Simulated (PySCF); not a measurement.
# HBrCl−, a complex of two parts as drawn: interaction energy, part 2 of 4

PySCF 2.14.0. Atoms count from 0, parts from 1.

### Step 4. Coupled-cluster interaction energy: CCSD(T) and MP2, 1.50 Å

Job settings and geometry (Å):

```
{"job": {"kind": "intercc", "basis": "aug-cc-pVDZ", "basis_mid": "aug-cc-pVTZ", "basis_large": "aug-cc-pVQZ"}, "charge": -1, "multiplicity": 1, "parts": [{"atoms": "0-1", "charge": 0, "multiplicity": 1}, {"atoms": "2-2", "charge": -1, "multiplicity": 1}]}
Br     0.833427     0.154557     0.186900
H     -0.890019    -0.388046    -0.376409
Cl    -2.260421    -0.817433    -0.823999
```

With the program's defaults for keys left out, this is: CCSD(T)/aug-cc-pVDZ and MP2/aug-cc-pVTZ, aug-cc-pVQZ counterpoise interaction energy, frozen core, gas phase.

The program printed:

```text
part 1, own basis, geometry of the cluster: E = -2572.9874812804 (as before)

part 2, own basis, geometry of the cluster: E = -459.5737370343 (as before)

part 1, own basis, relaxed alone: E = -2573.0487568564 (as before)

part 2, own basis, relaxed alone: E = -459.5737370343 (as before)

cluster
final grid: 4696 points
cycle   1  E = -3032.6291953754  dE = -1.287e-01  |g| = 1.689e-01  |ddm| = 1.569e+00
cycle   2  E = -3032.6492723729  dE = -2.008e-02  |g| = 7.253e-02  |ddm| = 4.672e-01
cycle   3  E = -3032.6544004943  dE = -5.128e-03  |g| = 3.364e-02  |ddm| = 2.275e-01
cycle   4  E = -3032.6554562158  dE = -1.056e-03  |g| = 8.606e-03  |ddm| = 1.153e-01
cycle   5  E = -3032.6555260441  dE = -6.983e-05  |g| = 2.421e-03  |ddm| = 2.691e-02
cycle   6  E = -3032.6555295865  dE = -3.542e-06  |g| = 4.997e-04  |ddm| = 5.776e-03
cycle   7  E = -3032.6555297324  dE = -1.460e-07  |g| = 1.116e-04  |ddm| = 1.300e-03
cycle   8  E = -3032.6555297396  dE = -7.208e-09  |g| = 2.743e-05  |ddm| = 2.631e-04
cycle   9  E = -3032.6555297404  dE = -7.581e-10  |g| = 6.135e-06  |ddm| = 1.342e-04
converged SCF energy = -3032.6555297404

part 1 in the basis of the cluster
final grid: 4696 points
cycle   1  E = -2572.9875126630  dE = -2.976e-05  |g| = 1.020e-03  |ddm| = 1.757e-01
cycle   2  E = -2572.9875129071  dE = -2.441e-07  |g| = 1.280e-04  |ddm| = 1.889e-02
cycle   3  E = -2572.9875129116  dE = -4.516e-09  |g| = 4.076e-05  |ddm| = 2.456e-03
cycle   4  E = -2572.9875129118  dE = -2.219e-10  |g| = 5.888e-06  |ddm| = 1.277e-04
converged SCF energy = -2572.9875129118

part 2 in the basis of the cluster
final grid: 4696 points
cycle   1  E = -459.5736005527  dE = -4.340e-05  |g| = 1.299e-03  |ddm| = 9.408e-02
cycle   2  E = -459.5736009979  dE = -4.451e-07  |g| = 2.075e-04  |ddm| = 1.679e-02
cycle   3  E = -459.5736010255  dE = -2.758e-08  |g| = 9.213e-05  |ddm| = 3.574e-03
cycle   4  E = -459.5736010280  dE = -2.545e-09  |g| = 1.717e-05  |ddm| = 5.127e-04
cycle   5  E = -459.5736010284  dE = -3.561e-10  |g| = 2.903e-06  |ddm| = 2.582e-04
converged SCF energy = -459.5736010284

Interaction energy (kcal/mol)
  counterpoise      -62.807
  uncorrected       -65.107
  dispersion part     0.000
  deformation        36.190
  binding           -26.617

Decomposition of the uncorrected value (kcal/mol)
  electrostatic     -51.844
  Pauli              89.851
  orbital           -97.301
  dispersion          0.000
  correlation        -5.814

Charge of each part in the cluster: -0.365 -0.635
part 1, own basis, geometry of the cluster: E = -2572.9901522404 (as before)

part 2, own basis, geometry of the cluster: E = -459.5765936161 (as before)

part 1, own basis, relaxed alone: E = -2573.0516877922 (as before)

part 2, own basis, relaxed alone: E = -459.5765936161 (as before)

cluster
final grid: 4696 points
cycle   1  E = -3032.6346868262  dE = -1.288e-01  |g| = 1.719e-01  |ddm| = 1.661e+00
cycle   2  E = -3032.6548452985  dE = -2.016e-02  |g| = 7.431e-02  |ddm| = 4.454e-01
cycle   3  E = -3032.6599087658  dE = -5.063e-03  |g| = 3.546e-02  |ddm| = 2.356e-01
cycle   4  E = -3032.6611066859  dE = -1.198e-03  |g| = 9.912e-03  |ddm| = 1.454e-01
cycle   5  E = -3032.6611844727  dE = -7.779e-05  |g| = 3.096e-03  |ddm| = 3.451e-02
cycle   6  E = -3032.6611900510  dE = -5.578e-06  |g| = 6.139e-04  |ddm| = 9.540e-03
cycle   7  E = -3032.6611902612  dE = -2.102e-07  |g| = 1.408e-04  |ddm| = 1.983e-03
cycle   8  E = -3032.6611902722  dE = -1.100e-08  |g| = 3.215e-05  |ddm| = 5.279e-04
cycle   9  E = -3032.6611902732  dE = -1.000e-09  |g| = 7.426e-06  |ddm| = 1.758e-04
converged SCF energy = -3032.6611902732

part 1 in the basis of the cluster
final grid: 4696 points
cycle   1  E = -2572.9901612425  dE = -6.479e-06  |g| = 4.379e-04  |ddm| = 1.048e-01
cycle   2  E = -2572.9901612901  dE = -4.759e-08  |g| = 4.811e-05  |ddm| = 8.707e-03
cycle   3  E = -2572.9901612912  dE = -1.151e-09  |g| = 7.881e-06  |ddm| = 1.140e-03
cycle   4  E = -2572.9901612913  dE = -3.365e-11  |g| = 3.489e-06  |ddm| = 8.158e-05
converged SCF energy = -2572.9901612913

part 2 in the basis of the cluster
final grid: 4696 points
cycle   1  E = -459.5764311317  dE = -8.969e-06  |g| = 7.624e-04  |ddm| = 9.826e-02
cycle   2  E = -459.5764313959  dE = -2.642e-07  |g| = 2.024e-04  |ddm| = 1.203e-02
cycle   3  E = -459.5764314233  dE = -2.740e-08  |g| = 8.882e-05  |ddm| = 1.938e-03
cycle   4  E = -459.5764314275  dE = -4.212e-09  |g| = 1.144e-05  |ddm| = 7.171e-04
cycle   5  E = -459.5764314277  dE = -1.593e-10  |g| = 2.202e-06  |ddm| = 1.730e-04
converged SCF energy = -459.5764314277

Interaction energy (kcal/mol)
  counterpoise      -64.180
  uncorrected       -65.957
  dispersion part     0.000
  deformation        36.571
  binding           -27.609

Decomposition of the uncorrected value (kcal/mol)
  electrostatic     -51.996
  Pauli              90.058
  orbital           -97.433
  dispersion          0.000
  correlation        -6.586

Charge of each part in the cluster: -0.366 -0.634
part 1 in the basis of the cluster: E(HF) = -2572.913160825  E2 = -0.157968427  E(CCSD corr) = -0.175712853  (T) = -0.005110871
part 2 in the basis of the cluster: E(HF) = -459.563826688  E2 = -0.161797589  E(CCSD corr) = -0.173420774  (T) = -0.004532815
cluster: E(HF) = -3032.571291781  E2 = -0.320869908  E(CCSD corr) = -0.342168569  (T) = -0.009632947

Counterpoise interaction energy (kcal/mol)
  hf_small                 -59.177
  mp2_small                -59.870
  ccsd_small               -54.806
  ccsdt_small              -54.799
  hf_large                 -59.361
  mp2_large                -64.180
  hf_middle                -59.247
  mp2_middle               -62.807
  scs_mp2_large            -60.812
  mp2_limit                -65.099
  ccsdt_less_mp2             5.070
  ccsdt_limit_estimate     -60.029
  bsse_mp2_large             1.777
```

Run time: 36 s. Hardware: 1 thread of Arm Neoverse N1, shared host; peak memory 0.55 GiB.

Contacts at this geometry (a selection, picked against the atoms' radii; other short pairs can be missing):

| atoms | distance (Å) | kind (by distance and angle) | angle (°) |
| --- | --- | --- | --- |
| H1···Cl2 | 1.50 | inside the van der Waals sum | – |

| method | interaction energy (kcal/mol) | from CCSD(T), limit estimate (kcal/mol) |
| --- | --- | --- |
| HF/aug-cc-pVDZ | -59.18 | +0.85 |
| MP2/aug-cc-pVDZ | -59.87 | +0.16 |
| CCSD/aug-cc-pVDZ | -54.81 | +5.22 |
| CCSD(T)/aug-cc-pVDZ | -54.80 | +5.23 |
| HF/aug-cc-pVQZ | -59.36 | +0.67 |
| MP2/aug-cc-pVQZ | -64.18 | -4.15 |
| SCS-MP2/aug-cc-pVQZ | -60.81 | -0.78 |
| MP2, extrapolated | -65.10 | -5.07 |
| CCSD(T), limit estimate | -60.03 | 0 |

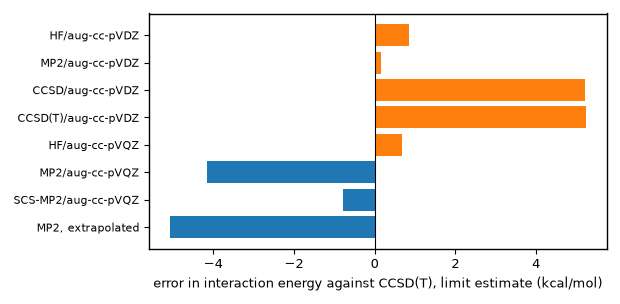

Error of each method against CCSD(T), limit estimate.

These energies keep the parts at their geometry in the cluster; deforming them to it costs 36.57 kcal/mol (MP2).

At this geometry H1 is shared between Br0 (1.89 Å) and Cl2 (1.50 Å): a shared proton, so the energy depends on which part it is counted to.

### Step 5. Coupled-cluster interaction energy: CCSD(T) and MP2, 1.58 Å

Same as in step 4 but for these lines:

```diff
@@ -3,2 +3,2 @@
 H     -0.890019    -0.388046    -0.376409
-Cl    -2.260421    -0.817433    -0.823999
+Cl    -2.325679    -0.837880    -0.845313
```

Method: CCSD(T)/aug-cc-pVDZ and MP2/aug-cc-pVTZ, aug-cc-pVQZ counterpoise interaction energy, frozen core, gas phase.

The program printed:

```text
part 1, own basis, geometry of the cluster: E = -2572.9874812804 (as before)

part 2, own basis, geometry of the cluster: E = -459.5737370343 (as before)

part 1, own basis, relaxed alone: E = -2573.0487568564 (as before)

part 2, own basis, relaxed alone: E = -459.5737370343 (as before)

cluster
final grid: 4696 points
cycle   1  E = -3032.6282151091  dE = -1.101e-01  |g| = 1.568e-01  |ddm| = 1.404e+00
cycle   2  E = -3032.6460264274  dE = -1.781e-02  |g| = 6.808e-02  |ddm| = 4.298e-01
cycle   3  E = -3032.6507005944  dE = -4.674e-03  |g| = 3.285e-02  |ddm| = 2.142e-01
cycle   4  E = -3032.6517229261  dE = -1.022e-03  |g| = 8.300e-03  |ddm| = 1.148e-01
cycle   5  E = -3032.6517904709  dE = -6.754e-05  |g| = 2.318e-03  |ddm| = 2.702e-02
cycle   6  E = -3032.6517938509  dE = -3.380e-06  |g| = 4.755e-04  |ddm| = 5.740e-03
cycle   7  E = -3032.6517939822  dE = -1.313e-07  |g| = 1.046e-04  |ddm| = 1.246e-03
cycle   8  E = -3032.6517939886  dE = -6.327e-09  |g| = 2.573e-05  |ddm| = 2.471e-04
cycle   9  E = -3032.6517939892  dE = -6.421e-10  |g| = 5.627e-06  |ddm| = 1.198e-04
converged SCF energy = -3032.6517939892

part 1 in the basis of the cluster
final grid: 4696 points
cycle   1  E = -2572.9875107182  dE = -2.775e-05  |g| = 9.723e-04  |ddm| = 1.588e-01
cycle   2  E = -2572.9875109412  dE = -2.230e-07  |g| = 1.217e-04  |ddm| = 1.731e-02
cycle   3  E = -2572.9875109453  dE = -4.036e-09  |g| = 3.912e-05  |ddm| = 2.268e-03
cycle   4  E = -2572.9875109455  dE = -2.024e-10  |g| = 5.607e-06  |ddm| = 1.201e-04
converged SCF energy = -2572.9875109455

part 2 in the basis of the cluster
final grid: 4696 points
cycle   1  E = -459.5736008490  dE = -4.007e-05  |g| = 1.264e-03  |ddm| = 8.221e-02
cycle   2  E = -459.5736012670  dE = -4.180e-07  |g| = 2.024e-04  |ddm| = 1.452e-02
cycle   3  E = -459.5736012934  dE = -2.640e-08  |g| = 9.110e-05  |ddm| = 3.118e-03
cycle   4  E = -459.5736012959  dE = -2.520e-09  |g| = 1.714e-05  |ddm| = 4.785e-04
cycle   5  E = -459.5736012963  dE = -3.528e-10  |g| = 2.906e-06  |ddm| = 2.436e-04
converged SCF energy = -459.5736012963

Interaction energy (kcal/mol)
  counterpoise      -60.891
  uncorrected       -62.961
  dispersion part     0.000
  deformation        36.190
  binding           -24.701

Decomposition of the uncorrected value (kcal/mol)
  electrostatic     -47.156
  Pauli              74.081
  orbital           -83.871
  dispersion          0.000
  correlation        -6.015

Charge of each part in the cluster: -0.342 -0.658
part 1, own basis, geometry of the cluster: E = -2572.9901522404 (as before)

part 2, own basis, geometry of the cluster: E = -459.5765936161 (as before)

part 1, own basis, relaxed alone: E = -2573.0516877922 (as before)

part 2, own basis, relaxed alone: E = -459.5765936161 (as before)

cluster
final grid: 4696 points
cycle   1  E = -3032.6336846419  dE = -1.101e-01  |g| = 1.593e-01  |ddm| = 1.485e+00
cycle   2  E = -3032.6515614567  dE = -1.788e-02  |g| = 6.977e-02  |ddm| = 4.194e-01
cycle   3  E = -3032.6561757320  dE = -4.614e-03  |g| = 3.459e-02  |ddm| = 2.254e-01
cycle   4  E = -3032.6573229489  dE = -1.147e-03  |g| = 9.641e-03  |ddm| = 1.436e-01
cycle   5  E = -3032.6573999169  dE = -7.697e-05  |g| = 2.955e-03  |ddm| = 3.465e-02
cycle   6  E = -3032.6574052856  dE = -5.369e-06  |g| = 5.846e-04  |ddm| = 9.329e-03
cycle   7  E = -3032.6574054772  dE = -1.916e-07  |g| = 1.314e-04  |ddm| = 1.898e-03
cycle   8  E = -3032.6574054868  dE = -9.679e-09  |g| = 3.013e-05  |ddm| = 4.887e-04
cycle   9  E = -3032.6574054877  dE = -8.522e-10  |g| = 6.202e-06  |ddm| = 1.539e-04
converged SCF energy = -3032.6574054877

part 1 in the basis of the cluster
final grid: 4696 points
cycle   1  E = -2572.9901608540  dE = -6.086e-06  |g| = 4.217e-04  |ddm| = 9.837e-02
cycle   2  E = -2572.9901609003  dE = -4.632e-08  |g| = 4.723e-05  |ddm| = 8.554e-03
cycle   3  E = -2572.9901609015  dE = -1.168e-09  |g| = 7.834e-06  |ddm| = 1.151e-03
cycle   4  E = -2572.9901609016  dE = -4.229e-11  |g| = 3.482e-06  |ddm| = 8.044e-05
converged SCF energy = -2572.9901609016

part 2 in the basis of the cluster
final grid: 4696 points
cycle   1  E = -459.5764339206  dE = -8.483e-06  |g| = 7.488e-04  |ddm| = 8.648e-02
cycle   2  E = -459.5764341757  dE = -2.550e-07  |g| = 1.989e-04  |ddm| = 1.019e-02
cycle   3  E = -459.5764342022  dE = -2.653e-08  |g| = 8.731e-05  |ddm| = 1.718e-03
cycle   4  E = -459.5764342063  dE = -4.084e-09  |g| = 1.117e-05  |ddm| = 6.609e-04
cycle   5  E = -459.5764342064  dE = -1.522e-10  |g| = 2.137e-06  |ddm| = 1.663e-04
converged SCF energy = -459.5764342064

Interaction energy (kcal/mol)
  counterpoise      -62.151
  uncorrected       -63.785
  dispersion part     0.000
  deformation        36.571
  binding           -25.580

Decomposition of the uncorrected value (kcal/mol)
  electrostatic     -47.299
  Pauli              74.252
  orbital           -83.947
  dispersion          0.000
  correlation        -6.791

Charge of each part in the cluster: -0.343 -0.657
part 1 in the basis of the cluster: E(HF) = -2572.913155953  E2 = -0.157884951  E(CCSD corr) = -0.175633618  (T) = -0.005102424
part 2 in the basis of the cluster: E(HF) = -459.563827667  E2 = -0.161424386  E(CCSD corr) = -0.173003777  (T) = -0.004487058
cluster: E(HF) = -3032.567719141  E2 = -0.321458211  E(CCSD corr) = -0.342655512  (T) = -0.009837839

Counterpoise interaction energy (kcal/mol)
  hf_small                 -56.937
  mp2_small                -58.286
  ccsd_small               -53.184
  ccsdt_small              -53.340
  hf_large                 -56.984
  mp2_large                -62.151
  hf_middle                -56.904
  mp2_middle               -60.891
  scs_mp2_large            -58.839
  mp2_limit                -63.011
  ccsdt_less_mp2             4.946
  ccsdt_limit_estimate     -58.065
  bsse_mp2_large             1.634
```

Wall time 36 s (1 thread of Arm Neoverse N1, shared host); peak memory 0.55 GiB.

Contacts at this geometry (a selection, picked against the atoms' radii; other short pairs can be missing):

| atoms | distance (Å) | kind (by distance and angle) | angle (°) |
| --- | --- | --- | --- |
| H1···Cl2 | 1.58 | inside the van der Waals sum | – |

Differences are taken before rounding.

| method | interaction energy (kcal/mol) | from CCSD(T), limit estimate (kcal/mol) |
| --- | --- | --- |
| HF/aug-cc-pVDZ | -56.94 | +1.13 |
| MP2/aug-cc-pVDZ | -58.29 | -0.22 |
| CCSD/aug-cc-pVDZ | -53.18 | +4.88 |
| CCSD(T)/aug-cc-pVDZ | -53.34 | +4.73 |
| HF/aug-cc-pVQZ | -56.98 | +1.08 |
| MP2/aug-cc-pVQZ | -62.15 | -4.09 |
| SCS-MP2/aug-cc-pVQZ | -58.84 | -0.77 |
| MP2, extrapolated | -63.01 | -4.95 |
| CCSD(T), limit estimate | -58.07 | 0 |

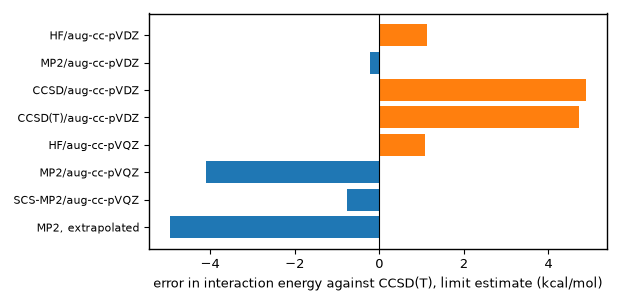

How far each level lands from CCSD(T), limit estimate.

These energies keep the parts at their geometry in the cluster; deforming them to it costs 36.57 kcal/mol (MP2).

At this geometry H1 is shared between Br0 (1.89 Å) and Cl2 (1.58 Å): a shared proton, so the energy depends on which part it is counted to.

### Step 6. Coupled-cluster interaction energy: CCSD(T) and MP2, 1.36 Å

Same as in step 5 but for these lines:

```diff
@@ -3,2 +3,2 @@
 H     -0.890019    -0.388046    -0.376409
-Cl    -2.325679    -0.837880    -0.845313
+Cl    -2.129907    -0.776539    -0.781371
```

Method: CCSD(T)/aug-cc-pVDZ and MP2/aug-cc-pVTZ, aug-cc-pVQZ counterpoise interaction energy, frozen core, gas phase.

The program printed:

```text
part 1, own basis, geometry of the cluster: E = -2572.9874812804 (as before)

part 2, own basis, geometry of the cluster: E = -459.5737370343 (as before)

part 1, own basis, relaxed alone: E = -2573.0487568564 (as before)

part 2, own basis, relaxed alone: E = -459.5737370343 (as before)

cluster
final grid: 4696 points
cycle   1  E = -3032.6254136253  dE = -1.759e-01  |g| = 1.959e-01  |ddm| = 1.986e+00
cycle   2  E = -3032.6504236009  dE = -2.501e-02  |g| = 8.163e-02  |ddm| = 5.510e-01
cycle   3  E = -3032.6562863735  dE = -5.863e-03  |g| = 3.557e-02  |ddm| = 2.489e-01
cycle   4  E = -3032.6574229367  dE = -1.137e-03  |g| = 9.162e-03  |ddm| = 1.164e-01
cycle   5  E = -3032.6574975527  dE = -7.462e-05  |g| = 2.587e-03  |ddm| = 2.687e-02
cycle   6  E = -3032.6575013536  dE = -3.801e-06  |g| = 5.467e-04  |ddm| = 5.719e-03
cycle   7  E = -3032.6575015295  dE = -1.759e-07  |g| = 1.303e-04  |ddm| = 1.375e-03
cycle   8  E = -3032.6575015392  dE = -9.619e-09  |g| = 3.117e-05  |ddm| = 3.136e-04
cycle   9  E = -3032.6575015402  dE = -1.050e-09  |g| = 7.299e-06  |ddm| = 1.739e-04
cycle  10  E = -3032.6575015403  dE = -4.820e-11  |g| = 2.290e-06  |ddm| = 2.731e-05
converged SCF energy = -3032.6575015403

part 1 in the basis of the cluster
final grid: 4696 points
cycle   1  E = -2572.9875160096  dE = -3.347e-05  |g| = 1.095e-03  |ddm| = 2.196e-01
cycle   2  E = -2572.9875162935  dE = -2.838e-07  |g| = 1.385e-04  |ddm| = 2.249e-02
cycle   3  E = -2572.9875162989  dE = -5.452e-09  |g| = 4.349e-05  |ddm| = 2.822e-03
cycle   4  E = -2572.9875162992  dE = -2.556e-10  |g| = 6.473e-06  |ddm| = 1.397e-04
converged SCF energy = -2572.9875162992

part 2 in the basis of the cluster
final grid: 4696 points
cycle   1  E = -459.5736030125  dE = -5.442e-05  |g| = 1.403e-03  |ddm| = 1.220e-01
cycle   2  E = -459.5736035194  dE = -5.069e-07  |g| = 2.172e-04  |ddm| = 2.067e-02
cycle   3  E = -459.5736035493  dE = -2.990e-08  |g| = 9.382e-05  |ddm| = 4.310e-03
cycle   4  E = -459.5736035519  dE = -2.593e-09  |g| = 1.750e-05  |ddm| = 5.577e-04
cycle   5  E = -459.5736035523  dE = -3.591e-10  |g| = 2.939e-06  |ddm| = 2.855e-04
converged SCF energy = -459.5736035523

Interaction energy (kcal/mol)
  counterpoise      -63.032
  uncorrected       -65.862
  dispersion part     0.000
  deformation        36.190
  binding           -26.842

Decomposition of the uncorrected value (kcal/mol)
  electrostatic     -61.318
  Pauli             131.266
  orbital          -130.484
  dispersion          0.000
  correlation        -5.326

Charge of each part in the cluster: -0.408 -0.592
part 1, own basis, geometry of the cluster: E = -2572.9901522404 (as before)

part 2, own basis, geometry of the cluster: E = -459.5765936161 (as before)

part 1, own basis, relaxed alone: E = -2573.0516877922 (as before)

part 2, own basis, relaxed alone: E = -459.5765936161 (as before)

cluster
final grid: 4696 points
cycle   1  E = -3032.6309597831  dE = -1.761e-01  |g| = 2.005e-01  |ddm| = 2.100e+00
cycle   2  E = -3032.6561087543  dE = -2.515e-02  |g| = 8.382e-02  |ddm| = 4.980e-01
cycle   3  E = -3032.6619024461  dE = -5.794e-03  |g| = 3.762e-02  |ddm| = 2.470e-01
cycle   4  E = -3032.6632179956  dE = -1.316e-03  |g| = 1.027e-02  |ddm| = 1.453e-01
cycle   5  E = -3032.6632986826  dE = -8.069e-05  |g| = 3.291e-03  |ddm| = 3.408e-02
cycle   6  E = -3032.6633043609  dE = -5.678e-06  |g| = 6.808e-04  |ddm| = 9.668e-03
cycle   7  E = -3032.6633046088  dE = -2.479e-07  |g| = 1.695e-04  |ddm| = 2.146e-03
cycle   8  E = -3032.6633046242  dE = -1.536e-08  |g| = 3.677e-05  |ddm| = 6.262e-04
cycle   9  E = -3032.6633046256  dE = -1.421e-09  |g| = 9.978e-06  |ddm| = 2.346e-04
cycle  10  E = -3032.6633046257  dE = -5.684e-11  |g| = 3.266e-06  |ddm| = 4.219e-05
converged SCF energy = -3032.6633046257

part 1 in the basis of the cluster
final grid: 4696 points
cycle   1  E = -2572.9901619671  dE = -7.412e-06  |g| = 4.775e-04  |ddm| = 1.260e-01
cycle   2  E = -2572.9901620186  dE = -5.152e-08  |g| = 5.038e-05  |ddm| = 9.558e-03
cycle   3  E = -2572.9901620198  dE = -1.156e-09  |g| = 7.871e-06  |ddm| = 1.117e-03
cycle   4  E = -2572.9901620198  dE = -5.366e-11  |g| = 3.398e-06  |ddm| = 7.863e-05
converged SCF energy = -2572.9901620198

part 2 in the basis of the cluster
final grid: 4696 points
cycle   1  E = -459.5764249179  dE = -1.019e-05  |g| = 8.027e-04  |ddm| = 1.236e-01
cycle   2  E = -459.5764252021  dE = -2.842e-07  |g| = 2.101e-04  |ddm| = 1.548e-02
cycle   3  E = -459.5764252313  dE = -2.920e-08  |g| = 9.239e-05  |ddm| = 2.327e-03
cycle   4  E = -459.5764252358  dE = -4.433e-09  |g| = 1.230e-05  |ddm| = 7.981e-04
cycle   5  E = -459.5764252359  dE = -1.856e-10  |g| = 2.298e-06  |ddm| = 1.880e-04
converged SCF energy = -459.5764252359

Interaction energy (kcal/mol)
  counterpoise      -64.662
  uncorrected       -66.755
  dispersion part     0.000
  deformation        36.571
  binding           -28.091

Decomposition of the uncorrected value (kcal/mol)
  electrostatic     -61.489
  Pauli             131.600
  orbital          -130.813
  dispersion          0.000
  correlation        -6.052

Charge of each part in the cluster: -0.409 -0.591
part 1 in the basis of the cluster: E(HF) = -2572.913179786  E2 = -0.158159595  E(CCSD corr) = -0.175892489  (T) = -0.005129320
part 2 in the basis of the cluster: E(HF) = -459.563825977  E2 = -0.162728826  E(CCSD corr) = -0.174458716  (T) = -0.004638186
cluster: E(HF) = -3032.572590166  E2 = -0.319500711  E(CCSD corr) = -0.341085877  (T) = -0.009216218

Counterpoise interaction energy (kcal/mol)
  hf_small                 -59.980
  mp2_small                -59.109
  ccsd_small               -54.166
  ccsdt_small              -53.820
  hf_large                 -60.691
  mp2_large                -64.662
  hf_middle                -60.480
  mp2_middle               -63.032
  scs_mp2_large            -61.232
  mp2_limit                -65.698
  ccsdt_less_mp2             5.289
  ccsdt_limit_estimate     -60.409
  bsse_mp2_large             2.092
```

It took 37 s on 1 thread of Arm Neoverse N1, shared host; peak memory 0.55 GiB.

Contacts at this geometry (a selection, picked against the atoms' radii; other short pairs can be missing):

| atoms | distance (Å) | kind (by distance and angle) | angle (°) |
| --- | --- | --- | --- |
| H1···Cl2 | 1.36 | bonding distance | – |

| method | interaction energy (kcal/mol) | from CCSD(T), limit estimate (kcal/mol) |
| --- | --- | --- |
| HF/aug-cc-pVDZ | -59.98 | +0.43 |
| MP2/aug-cc-pVDZ | -59.11 | +1.30 |
| CCSD/aug-cc-pVDZ | -54.17 | +6.24 |
| CCSD(T)/aug-cc-pVDZ | -53.82 | +6.59 |
| HF/aug-cc-pVQZ | -60.69 | -0.28 |
| MP2/aug-cc-pVQZ | -64.66 | -4.25 |
| SCS-MP2/aug-cc-pVQZ | -61.23 | -0.82 |
| MP2, extrapolated | -65.70 | -5.29 |
| CCSD(T), limit estimate | -60.41 | 0 |

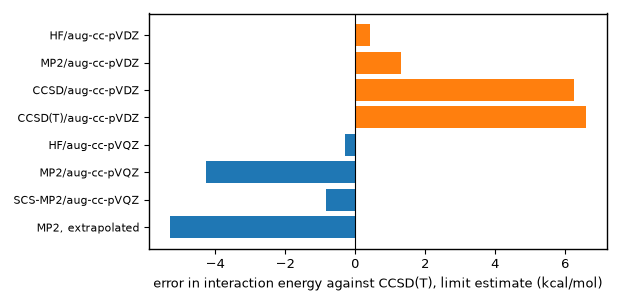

Error of each method against CCSD(T), limit estimate.

These energies keep the parts at their geometry in the cluster; deforming them to it costs 36.57 kcal/mol (MP2).

At this geometry H1 has moved to Cl2 of another part (1.36 Å), so this energy is mostly that of cutting a chemical bond between strained fragments, not an intermolecular interaction.

(Part 2 of 4 ends here.)
